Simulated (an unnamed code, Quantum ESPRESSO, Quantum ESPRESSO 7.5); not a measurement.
**Work function of Y(0001), 4 layers, one monolayer of Na on hcp sites**

How much energy does it take to lift an electron out of Y(0001), 4 layers, one monolayer of Na on hcp sites, and how far do the settings matter?

Method: plane-wave DFT, PBE, GBRV ultrasoft pseudopotentials (geometry and cross-check by the unnamed code with PAW datasets; geometry under PBE), in Quantum ESPRESSO 7.5.

## Step 1: The structure

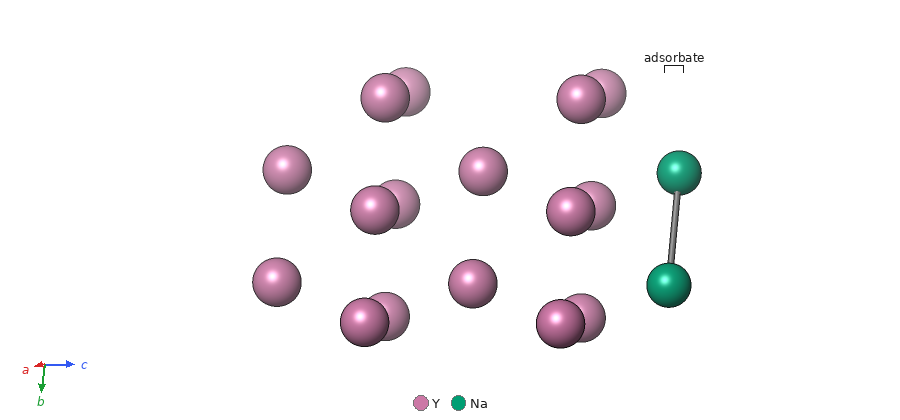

The starting structure, seen from the side, with the c axis across the page (yttrium pink, sodium teal). 1×2×1 cells are drawn. Some periodic images of atoms are drawn too.

The cell holds 5 atoms: 4 Y and 1 Na. Its edges and angles: a = 3.650 Å, b = 3.650 Å, c = 27.601 Å, α = 90.0°, β = 90.0°, γ = 60.0°. It derives from Y. Vacuum lies along c.

Coordinates:

```
Y Na
1.0
     3.65000    0.00000    0.00000
     1.82500    3.16099    0.00000
     0.00000    0.00000   27.60122
Y Na
4 1
Direct
  0.66667 0.66667 0.30071
  0.00000 0.00000 0.40459
  0.66667 0.66667 0.50846
  0.00000 0.00000 0.61234
  0.66667 0.66667 0.71629
```

## Step 2: Relaxation with the unnamed code

A relaxation in the unnamed code fixes the structure of this slab for the runs on it.

Contents of input.yaml:

```yaml
crystal:
  lattice:
    - [3.65, 0.0, 0.0]
    - [1.825, 3.1609927238, 0.0]
    - [0.0, 0.0, 27.601225]
  atoms:
    - { symbol: "Y", position: [0.6666666667, 0.6666666667, 0.3007112909] }
    - { symbol: "Y", position: [0.0, 0.0, 0.4045862095] }
    - { symbol: "Y", position: [0.6666666667, 0.6666666667, 0.5084611281] }
    - { symbol: "Y", position: [0.0, 0.0, 0.6123360467] }
    - { symbol: Na, position: [0.6666666667, 0.6666666667, 0.7162908464] }
kpoints:
  mp_grid: { grid: [6, 6, 1] }
hamiltonian:
  xc: pbe
scf:
  occupations: { method: fermi_dirac, width: 0.1 }
  convergence: { dr2_threshold: 1.0e-08 }
efield:
  axis: 3
  dipole_correction: true
  ramp_position: 0.97
  ramp_width: 0.04
relax:
  f_tol: 0.01
  constraints: [{ sites: [0, 1] }]
output:
  write_potential: true
  write_density: true
  volumetric_format: npy
```

On the command line:

```
> dft run input.yaml --threads 4 --pin off --max-ram 8192MiB --backend cpu --events-out ev --progress --plain --runs-dir out
```

Numbers of over 12 decimals in the logs are rounded to 6 here.

The log of the run:

```text
Engine: dft, aarch64-unknown-linux-gnu
Pseudopotentials: kind: paw
Pseudopotential: Y, paw, valence charge 11, recommended cutoff 420 eV (normal), Y.paw
Pseudopotential: Na, paw, valence charge 9, recommended cutoff 420 eV (normal), Na.paw
Functional definition: PBE
  parameter kappa = 0.804
  parameter beta = 0.066725
  exchange = pbe_x(kappa = kappa, mu = beta*pi^2/3)
  correlation = pbe_c(beta = beta)
Crystal: 5 atoms, lattice volume = 318.453 Å³
Basis set: ecut = 420 eV, 6105 PW (Γ), exchange–correlation on 50×50×384 points (8 copies of the dense FFT grid, shifted against one another)
Bands: 32, of which v1, the nominal top of the filled ones, is band 27 counted from 1 (26 counted from 0)
Symmetry: 6 space group operations
Space group: P3m1 (ITA 156), of the structure as read, at distance tolerance 6.8e-5 Å
k-points: 7 of 36 (time reversal used)
Non-local potential: Y, projectors of the file, l = 0: 3, l = 1: 2, l = 2: 2, l = 3: 1
Non-local potential: Na, projectors of the file, l = 0: 3, l = 1: 2, l = 2: 1
PAW form: soft (Blöchl's): semilocal exchange-correlation on the pseudo side does not see the compensation charge
PAW one-centre angular grid: Y, 590 points (default); XC on 64 Gauss nodes
PAW one-centre angular grid: Na, 110 points (default); XC on 64 Gauss nodes
Initial density: superposition of atomic densities (neutral atoms: chi_scale 0, normalization atom), corrected by the library's trained network
Initial wavefunctions: pseudopotential atomic-orbital guess
Functional: x = pbe(κ = 0.804, μ = 0.219515), c = pbe(β = 0.066725)
SCF iter   1: F=—  HF=-16880.192621 eV  |F-HF|=—  |Δ(HF+E_count)|=         —  Δρ=3.27e-3  dr2=1.54e0  ethr=1.77e-3  p=0.043 e·Å  D=2.45e-2 V/Å  ΔV_dip=-0.68 eV  dr2_dipole=6.47e-1  V_vac-E_F(+/−)=2.26/2.94 eV  ⟨swp⟩=8.7  Hψ=1075  notcnv=0
efield: sawtooth ramp at fractional position 0.9700 (set: `efield.ramp_position`, or a place that a band, a saddle search or an elastic batch's reference lends), width 0.0400; the density the first Hamiltonian is built on has a dipole p = 0.043 e·Å; the dipole correction subtracts the counter field D = 2.45e-2 V/Å, which shifts the + side's vacuum level by -0.68 eV against the − side's; the planar-averaged density in the ramp window peaks in size at 4.0e-5 e/Å³
preconditioner: auto → LDOS  [metal: Δε(μ)=0.078 eV  Ē_g=1.939 eV  σ=0.100 eV  W_gap=0.19  n_scr=34 (ndim 8)  ℏωp=7.5 eV  f_vac=0.436  D(μ)=9.15/eV (n_scr^D=74)  β→1.0]
SCF iter   2: F=—  HF=-16880.173531 eV  |F-HF|=—  |Δ(HF+E_count)|=   1.91e-2  Δρ=9.81e-4  dr2=2.01e-2  ethr=1.77e-3  p=0.046 e·Å  D=2.62e-2 V/Å  ΔV_dip=-0.72 eV  dr2_dipole=1.71e-2  V_vac-E_F(+/−)=2.51/3.23 eV  ⟨swp⟩=1.0  Hψ=280  notcnv=0
SCF iter   3: F=—  HF=-16880.174163 eV  |F-HF|=—  |Δ(HF+E_count)|=   6.32e-4  Δρ=5.09e-4  dr2=1.17e-2  ethr=3.80e-5  p=0.062 e·Å  D=3.50e-2 V/Å  ΔV_dip=-0.97 eV  dr2_dipole=1.36e-4  V_vac-E_F(+/−)=2.33/3.29 eV  ⟨swp⟩=2.1  Hψ=362  notcnv=0
SCF iter   4: F=—  HF=-16880.173399 eV  |F-HF|=—  |Δ(HF+E_count)|=   7.64e-4  Δρ=1.41e-4  dr2=1.80e-4  ethr=2.21e-5  p=0.059 e·Å  D=3.36e-2 V/Å  ΔV_dip=-0.93 eV  dr2_dipole=4.72e-5  V_vac-E_F(+/−)=2.40/3.32 eV  ⟨swp⟩=1.6  Hψ=237  notcnv=0
SCF iter   5: F=—  HF=-16880.173425 eV  |F-HF|=—  |Δ(HF+E_count)|=   2.60e-5  Δρ=5.84e-5  dr2=4.16e-5  ethr=3.41e-7  p=0.061 e·Å  D=3.49e-2 V/Å  ΔV_dip=-0.96 eV  dr2_dipole=5.29e-7  V_vac-E_F(+/−)=2.39/3.35 eV  ⟨swp⟩=2.4  Hψ=380  notcnv=0
SCF iter   6: F=—  HF=-16880.173423 eV  |F-HF|=—  |Δ(HF+E_count)|=   1.92e-6  Δρ=2.10e-5  dr2=1.30e-5  ethr=7.86e-8  p=0.062 e·Å  D=3.52e-2 V/Å  ΔV_dip=-0.97 eV  dr2_dipole=5.46e-6  V_vac-E_F(+/−)=2.39/3.36 eV  ⟨swp⟩=2.0  Hψ=354  notcnv=0
SCF iter   7: F=—  HF=-16880.173430 eV  |F-HF|=—  |Δ(HF+E_count)|=   7.13e-6  Δρ=8.47e-6  dr2=1.22e-6  ethr=2.45e-8  p=0.062 e·Å  D=3.53e-2 V/Å  ΔV_dip=-0.97 eV  dr2_dipole=1.42e-7  V_vac-E_F(+/−)=2.39/3.37 eV  ⟨swp⟩=2.3  Hψ=296  notcnv=0
SCF iter   8: F=—  HF=-16880.173615 eV  |F-HF|=—  |Δ(HF+E_count)|=   1.85e-4  Δρ=3.15e-6  dr2=5.15e-8  ethr=2.30e-9  p=0.062 e·Å  D=3.54e-2 V/Å  ΔV_dip=-0.98 eV  dr2_dipole=2.32e-8  V_vac-E_F(+/−)=2.39/3.37 eV  ⟨swp⟩=2.4  Hψ=343  notcnv=0
SCF iter   9: F=—  HF=-16880.173615 eV  |F-HF|=—  |Δ(HF+E_count)|=   4.03e-9  Δρ=1.25e-6  dr2=1.63e-8  ethr=1.89e-11  p=0.062 e·Å  D=3.54e-2 V/Å  ΔV_dip=-0.98 eV  dr2_dipole=5.00e-10  V_vac-E_F(+/−)=2.39/3.37 eV  ⟨swp⟩=10.0  Hψ=1587  notcnv=0
SCF iter  10: F=-16880.173615 eV  HF=-16880.173615 eV  |F-HF|=2.66e-9  |Δ(HF+E_count)|=  2.58e-10  Δρ=5.05e-7  dr2=3.00e-9  ethr=1.89e-11  p=0.062 e·Å  D=3.54e-2 V/Å  ΔV_dip=-0.98 eV  dr2_dipole=5.10e-10  V_vac-E_F(+/−)=2.39/3.37 eV  ⟨swp⟩=8.9  Hψ=1313  notcnv=0
SCF 1 converged in 10 iterations: F = -16880.173615 eV  dr2 = 3.00e-9
  greatest PAW one-centre occupation: 0.999 electrons in one spin orbital (limit 2), on the Na atom at site 4 (counted from 0), in its partial waves of l = 0
relax step   1: F+E_penalty+E_count = -16880.17361479 eV  Δ(F+E_penalty+E_count) = +0.000e0 eV  max|allowed force component| = 2.830e-1 eV/Å  Δτ_max = 0.0000 Å  (10 SCF iters, accepted)
Initial density: handed on by an earlier stage of this run
Initial wavefunctions: those handed on with the density
iter 1 solved again at ethr=8.60e-4 eV; its pass at ethr=3.10e-3 eV (dr2=4.56e-1 eV) is discarded
SCF iter   1: F=—  HF=-16880.205704 eV  |F-HF|=—  |Δ(HF+E_count)|=         —  Δρ=2.80e-3  dr2=5.19e-1  ethr=8.60e-4  p=0.062 e·Å  D=3.54e-2 V/Å  ΔV_dip=-0.98 eV  dr2_dipole=6.04e-2  V_vac-E_F(+/−)=2.41/3.39 eV  ⟨swp⟩=1.1  Hψ=712  notcnv=0
efield: sawtooth ramp at fractional position 0.9700 (set: `efield.ramp_position`, or a place that a band, a saddle search or an elastic batch's reference lends), width 0.0400; the density the first Hamiltonian is built on has a dipole p = 0.062 e·Å; the dipole correction subtracts the counter field D = 3.54e-2 V/Å, which shifts the + side's vacuum level by -0.98 eV against the − side's; the planar-averaged density in the ramp window peaks in size at 4.4e-6 e/Å³
eigensolver tolerance schedule calibrated: the retry pair's looser diagonalisation under-reported the residual by θ = 0.12 (0.22/decade); ethr = c·dr2/N_el runs at the constant in force after the calibration composes with the one it found (an armed cap, an earlier calibration), c = 2.1e-2
preconditioner: auto → LDOS  [metal: Δε(μ)=0.086 eV  Ē_g=1.968 eV  σ=0.100 eV  W_gap=0.21  n_scr=34 (ndim 8)  ℏωp=7.5 eV  f_vac=0.437  D(μ)=8.89/eV (n_scr^D=72)  β→1.0]
[...]
preconditioner: auto → LDOS  [metal: Δε(μ)=0.094 eV  Ē_g=1.954 eV  σ=0.100 eV  W_gap=0.23  n_scr=34 (ndim 8)  ℏωp=7.5 eV  f_vac=0.433  D(μ)=8.87/eV (n_scr^D=72)  β→1.0]
SCF iter   2: F=—  HF=-16880.186737 eV  |F-HF|=—  |Δ(HF+E_count)|=   2.85e-3  Δρ=3.22e-4  dr2=1.93e-3  ethr=2.78e-4  p=0.060 e·Å  D=3.40e-2 V/Å  ΔV_dip=-0.94 eV  dr2_dipole=8.86e-4  V_vac-E_F(+/−)=2.43/3.37 eV  ⟨swp⟩=1.0  Hψ=224  notcnv=0
SCF iter   3: F=—  HF=-16880.186724 eV  |F-HF|=—  |Δ(HF+E_count)|=   1.33e-5  Δρ=1.82e-4  dr2=9.02e-4  ethr=3.64e-6  p=0.062 e·Å  D=3.55e-2 V/Å  ΔV_dip=-0.98 eV  dr2_dipole=7.78e-6  V_vac-E_F(+/−)=2.39/3.37 eV  ⟨swp⟩=2.0  Hψ=315  notcnv=0
SCF iter   4: F=—  HF=-16880.186657 eV  |F-HF|=—  |Δ(HF+E_count)|=   6.72e-5  Δρ=4.71e-5  dr2=1.80e-5  ethr=1.70e-6  p=0.062 e·Å  D=3.51e-2 V/Å  ΔV_dip=-0.97 eV  dr2_dipole=1.95e-9  V_vac-E_F(+/−)=2.40/3.37 eV  ⟨swp⟩=1.7  Hψ=280  notcnv=0
SCF iter   5: F=—  HF=-16880.186661 eV  |F-HF|=—  |Δ(HF+E_count)|=   4.35e-6  Δρ=2.16e-5  dr2=6.44e-6  ethr=3.39e-8  p=0.062 e·Å  D=3.52e-2 V/Å  ΔV_dip=-0.97 eV  dr2_dipole=1.77e-7  V_vac-E_F(+/−)=2.40/3.37 eV  ⟨swp⟩=2.3  Hψ=346  notcnv=0
SCF iter   6: F=—  HF=-16880.186836 eV  |F-HF|=—  |Δ(HF+E_count)|=   1.75e-4  Δρ=5.21e-6  dr2=4.16e-7  ethr=1.22e-8  p=0.062 e·Å  D=3.52e-2 V/Å  ΔV_dip=-0.97 eV  dr2_dipole=8.39e-8  V_vac-E_F(+/−)=2.40/3.37 eV  ⟨swp⟩=2.1  Hψ=304  notcnv=0
SCF iter   7: F=—  HF=-16880.186836 eV  |F-HF|=—  |Δ(HF+E_count)|=   1.60e-8  Δρ=1.76e-6  dr2=3.81e-8  ethr=7.84e-10  p=0.062 e·Å  D=3.52e-2 V/Å  ΔV_dip=-0.97 eV  dr2_dipole=1.76e-9  V_vac-E_F(+/−)=2.40/3.37 eV  ⟨swp⟩=2.1  Hψ=253  notcnv=0
SCF iter   8: F=-16880.186836 eV  HF=-16880.186836 eV  |F-HF|=6.15e-9  |Δ(HF+E_count)|=  6.40e-10  Δρ=6.52e-7  dr2=7.88e-9  ethr=1.89e-11  p=0.062 e·Å  D=3.52e-2 V/Å  ΔV_dip=-0.97 eV  dr2_dipole=3.10e-10  V_vac-E_F(+/−)=2.40/3.37 eV  ⟨swp⟩=9.7  Hψ=1524  notcnv=0
SCF 3 converged in 8 iterations: F = -16880.186836 eV  dr2 = 7.88e-9
relax step   3: F+E_penalty+E_count = -16880.18683631 eV  Δ(F+E_penalty+E_count) = -2.660e-3 eV  max|allowed force component| = 1.121e-2 eV/Å  Δτ_max = 0.0577 Å  (8 SCF iters, accepted)
SCF iter   1: F=—  HF=-16880.186720 eV  |F-HF|=—  |Δ(HF+E_count)|=         —  Δρ=8.39e-5  dr2=7.63e-4  ethr=9.24e-5  p=0.062 e·Å  D=3.52e-2 V/Å  ΔV_dip=-0.97 eV  dr2_dipole=2.33e-4  V_vac-E_F(+/−)=2.40/3.37 eV  ⟨swp⟩=1.6  Hψ=344  notcnv=0
efield: sawtooth ramp at fractional position 0.9700 (set: `efield.ramp_position`, or a place that a band, a saddle search or an elastic batch's reference lends), width 0.0400; the density the first Hamiltonian is built on has a dipole p = 0.062 e·Å; the dipole correction subtracts the counter field D = 3.52e-2 V/Å, which shifts the + side's vacuum level by -0.97 eV against the − side's; the planar-averaged density in the ramp window peaks in size at 7.8e-6 e/Å³
preconditioner: auto → LDOS  [metal: Δε(μ)=0.098 eV  Ē_g=1.954 eV  σ=0.100 eV  W_gap=0.24  n_scr=34 (ndim 8)  ℏωp=7.5 eV  f_vac=0.433  D(μ)=8.91/eV (n_scr^D=72)  β→1.0]
SCF iter   2: F=—  HF=-16880.186721 eV  |F-HF|=—  |Δ(HF+E_count)|=   1.53e-6  Δρ=2.73e-5  dr2=1.80e-5  ethr=1.44e-6  p=0.062 e·Å  D=3.50e-2 V/Å  ΔV_dip=-0.96 eV  dr2_dipole=5.78e-6  V_vac-E_F(+/−)=2.40/3.37 eV  ⟨swp⟩=1.3  Hψ=285  notcnv=0
SCF iter   3: F=—  HF=-16880.186722 eV  |F-HF|=—  |Δ(HF+E_count)|=   3.34e-7  Δρ=1.43e-5  dr2=6.81e-6  ethr=3.40e-8  p=0.062 e·Å  D=3.52e-2 V/Å  ΔV_dip=-0.97 eV  dr2_dipole=8.46e-10  V_vac-E_F(+/−)=2.40/3.37 eV  ⟨swp⟩=2.3  Hψ=350  notcnv=0
SCF iter   4: F=—  HF=-16880.186901 eV  |F-HF|=—  |Δ(HF+E_count)|=   1.79e-4  Δρ=4.44e-6  dr2=1.08e-6  ethr=1.28e-8  p=0.062 e·Å  D=3.52e-2 V/Å  ΔV_dip=-0.97 eV  dr2_dipole=3.59e-8  V_vac-E_F(+/−)=2.40/3.37 eV  ⟨swp⟩=1.3  Hψ=226  notcnv=0
SCF iter   5: F=—  HF=-16880.186901 eV  |F-HF|=—  |Δ(HF+E_count)|=   3.81e-8  Δρ=1.94e-6  dr2=3.68e-8  ethr=2.03e-9  p=0.062 e·Å  D=3.52e-2 V/Å  ΔV_dip=-0.97 eV  dr2_dipole=6.75e-9  V_vac-E_F(+/−)=2.40/3.37 eV  ⟨swp⟩=1.6  Hψ=233  notcnv=0
SCF iter   6: F=-16880.186901 eV  HF=-16880.186901 eV  |F-HF|=4.04e-10  |Δ(HF+E_count)|=   4.97e-9  Δρ=3.25e-7  dr2=8.58e-10  ethr=1.89e-11  p=0.062 e·Å  D=3.52e-2 V/Å  ΔV_dip=-0.97 eV  dr2_dipole=5.12e-11  V_vac-E_F(+/−)=2.40/3.37 eV  ⟨swp⟩=9.9  Hψ=1498  notcnv=0
SCF 4 converged in 6 iterations: F = -16880.186901 eV  dr2 = 8.58e-10
relax step   4: F+E_penalty+E_count = -16880.18690053 eV  Δ(F+E_penalty+E_count) = -6.422e-5 eV  max|allowed force component| = 1.554e-3 eV/Å  Δτ_max = 0.0116 Å  (6 SCF iters, accepted)
NSCF: frozen V_eff on 7 k-points
the band table was solved once a step of the walk had ended and its energy, with any forces and stress, was formed, with the checks that follow a solve (1026 applications of the Hamiltonian). They found nothing against the state; the energy, forces and stress were not computed again (output.eigenvalues in the input reference)
WARN: The output density's exchange-correlation potential varies sharply where the density is thin. Do not read a vacuum level from v_tot or v_xc, or from such a field of the output density. On a cell that repeats whose density bears no net charge and no dipole along the vacuum's axis use v_es (v_loc + v_h of the components); under efield.dipole_correction with no amplitude use v_es + v_field, which holds any externa [...]
SCF converged after 6 iterations
Free energy (F): -16880.186901 eV
Harris-Foulkes:  -16880.186901 eV  (|F-HF|=4.04e-10)
Internal energy: -16879.900887 eV  (E = F + TS)
E sigma→0 (E₀):  -16880.043894 eV
Entropy (-TS):   -0.286014 eV (-57.203 meV/atom)
Fermi energy:    2.790735 eV
Dipole field:    D = 0.035162 V/Å  (p = 0.061881 e·Å, saw-weighted, corrected)
Work function:   Φ+ = 2.3982 eV   Φ− = 3.3688 eV
Levels:          The Fermi level and band energies are counted from a zero that moves with the ramp; work functions are not
--- Per-component energies (eV) ---
  E_band       = -1011.945253
  E_kinetic    = 1335.718113
  E_local      = -28970.033898  (includes V_loc(G=0)·N_el)
  E_nonlocal   = 315.902782
  E_hartree    = 13700.454128
  E_xc         = -728.247457
  E_vxc        = -840.929828  (∫ρ·V_xc dr)
  E_paw        = -11564.554399  (= ΣΔE_a)
  E_vpaw       = -252.957418  (= ΣTr[D̂ρ^β])
  E_aug_tail   = -0.000021  (compensation charges beyond the density's cutoff)
  E_efield     = 0.001088  (sawtooth field / dipole correction)
  E_vefield    = -0.554776  (∫n·V_field dr)
  E_ewald      = 9030.858778
  E_smearing   = -0.286014  (= −TS)
  E_closure    = 0.000000  (closes the sum)
  Σ components = -16880.186901   (vs F -16880.186901, Δ=0.00e0)
--- Forces (eV/Å), atoms counted from 1 ---
  atom   1  Y      0.00000000     0.00000000     0.17998196
  atom   2  Y     -0.00000000    -0.00000000    -0.18146680
  atom   3  Y     -0.00000000     0.00000000     0.00155365
  atom   4  Y      0.00000000    -0.00000000    -0.00106747
  atom   5  Na    -0.00000000     0.00000000     0.00098814
  max |Σ_I F_I| component: 1.05e-5 eV/Å
--- Band table (eV; the first three rows and the last of 7) ---
  k-point 0: bands = [... 23 lower, 0.5496, 1.0608, 2.9577, 3.1682, 3.5269, 3.9500, 4.3410, 4.3410, ... 1 higher]
  k-point 1: bands = [... 23 lower, 1.0139, 1.5184, 2.9230, 3.0948, 3.2686, 3.6791, 3.7551, 3.8964, ... 1 higher]
  k-point 2: bands = [... 23 lower, 1.7212, 2.1324, 2.4552, 2.7402, 2.9540, 3.1617, 3.5665, 3.9152, ... 1 higher]
  k-point 6: bands = [... 23 lower, 2.2956, 2.3716, 2.6070, 2.7042, 3.0867, 3.0930, 3.2003, 3.2836, ... 1 higher]
--- Relaxed structure (4 steps of the walk, 4 accepted, 0 SCFs on fresh bases) ---
  F+E_penalty+E_count = -16880.18690053 eV   max|allowed force component| = 1.554e-3 eV/Å
  atoms:
    - { symbol: Y, position: [0.666667, 0.666667, 0.3007112909] }
    - { symbol: Y, position: [-2.2204460493795607e-17, -2.2204460493795604e-17, 0.404586] }
    - { symbol: Y, position: [0.666667, 0.666667, 0.509318] }
    - { symbol: Y, position: [-2.2204460493795607e-17, -2.2204460493795604e-17, 0.610541] }
    - { symbol: Na, position: [0.666667, 0.666667, 0.718573] }
```

Elapsed: 7.2 s, on 4 threads of Arm Neoverse V2, shared host; peak memory 0.56 GiB; 23 s of CPU time.

The steps of the relaxation:

```
step  energy less that of the first step (eV)  largest force component (eV/Å)
   1                                   0.0000                          0.2830
   2                                  -0.0106                          0.1061
   3                                  -0.0132                          0.0112
   4                                  -0.0133                          0.0016
```

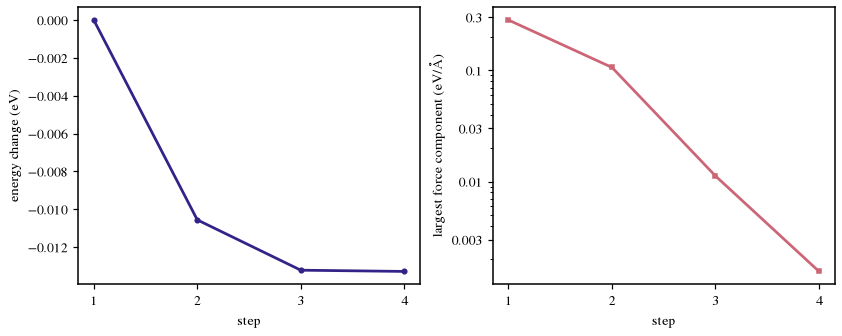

Energy and largest force along the relaxation.

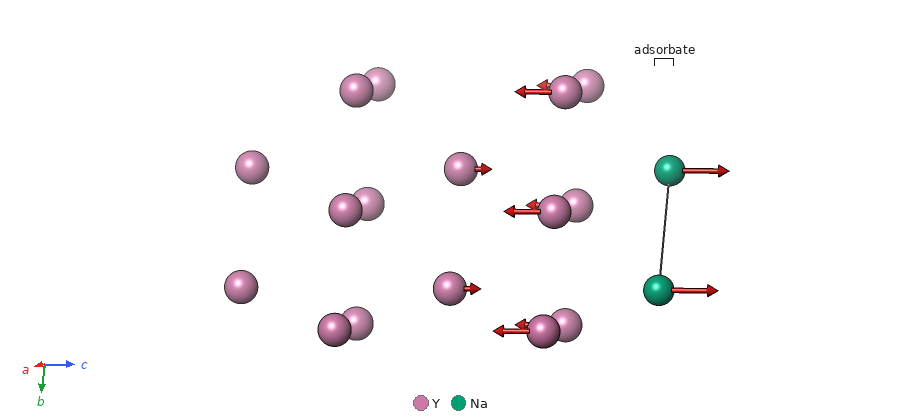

Displacements in the relaxation, exaggerated; the longest in the cell stands for 0.06 Å. 1×2×1 cells are drawn. Some periodic images of atoms are drawn too.

The atoms that moved most (Å):

```
atom     dx     dy      dz  length
 Na5  0.000  0.000   0.063   0.063
  Y4  0.000  0.000  -0.050   0.050
  Y3  0.000  0.000   0.024   0.024
```

Final coordinates:

```cif
data_structure
_symmetry_space_group_name_H-M 'P 1'
_symmetry_Int_Tables_number 1
_cell_length_a 3.6500
_cell_length_b 3.6500
_cell_length_c 27.6012
_cell_angle_alpha 90.000
_cell_angle_beta 90.000
_cell_angle_gamma 60.000
_cell_volume 318.45
loop_
_atom_site_label
_atom_site_type_symbol
_atom_site_fract_x
_atom_site_fract_y
_atom_site_fract_z
_atom_site_occupancy
Y1 Y 0.66667 0.66667 0.30071 1
Y2 Y 0.00000 0.00000 0.40459 1
Y3 Y 0.66667 0.66667 0.50932 1
Y4 Y 0.00000 0.00000 0.61054 1
Na5 Na 0.66667 0.66667 0.71857 1
```

The relaxation lowers the energy by 3 meV an atom. Held were the atoms numbered 1 and 2; the forces quoted are those on the free ones.

Numbers from this step:

```
free energy                     : -16880.1869 eV
energy at zero smearing         : -16880.0439 eV
smearing term TS                : 0.2860 eV
Fermi energy                    : 2.791 eV
symmetry operations             : 6
work function of the upper face : 2.398 eV
work function of the lower face : 3.369 eV
dipole along the normal         : 0.06188 e·Å
```

(Part 1 of 6 ends here.)

[Logs are printed without paths, hosts, clocks, repeated set-up lines and the standing remarks that a program may print on its own settings, such as how far it seeks lower states.]

[Hosts, paths, dates, database ids (printed as entryN), source tags and the programs' standing remarks are cut or masked in the printed files.]

[Maps of the electrostatic potential energy from the unnamed code leave out the sawtooth potential of an applied field or a dipole correction, so their vacuum need not be flat; planar profiles and work functions include it.]
